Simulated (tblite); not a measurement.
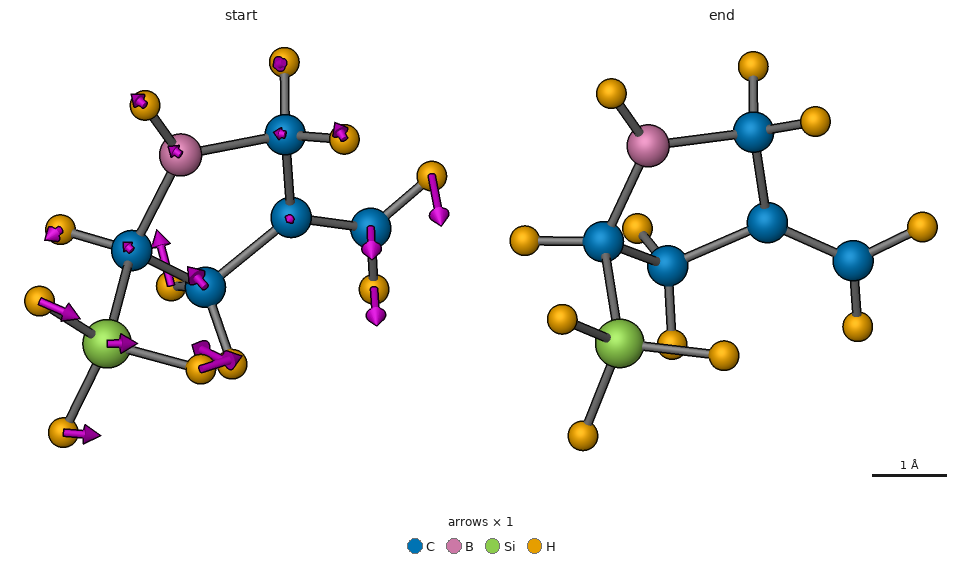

The structure of C₅H₁₁BSi before (left) and after (right) a relaxation, at one scale. The purple arrows give the displacements, at their true length.

A ball-and-stick model, seen from a free direction.

These are results of tblite 0.8.0, GFN2-xTB geometry optimisation, gas phase, not measurements. 

**Summarise the run.**

The atom that moves furthest after the best rigid fit is an H atom (1.01 Å). By element the largest moves are H 1.01 Å, C 0.67 Å, Si 0.44 Å, B 0.23 Å. Near-neighbour distances that change, for instance: C–Si 1.877 → 1.921 Å, C–C 1.353 → 1.321 Å, C–H 1.121 → 1.092 Å, B–C 1.575 → 1.552 Å. Among the angles between lasting bonds that change: B–C–H 108.7° → 117.2°, C–C–C 116.3° → 109.0°, H–C–H 112.2° → 105.4°. Among other motions, torsion angles change about C–C by about 35°, C–C by about 35°, C–C by about 25°. Over 112 geometry steps the energy falls by 26.8 kJ/mol.

The GFN2-xTB geometry optimisation behind this (18 atoms in its input) took 1.3 s of wall time on one thread of Arm Neoverse N1, with a peak memory of 0.18 GiB. The host was shared, so the time is rough.
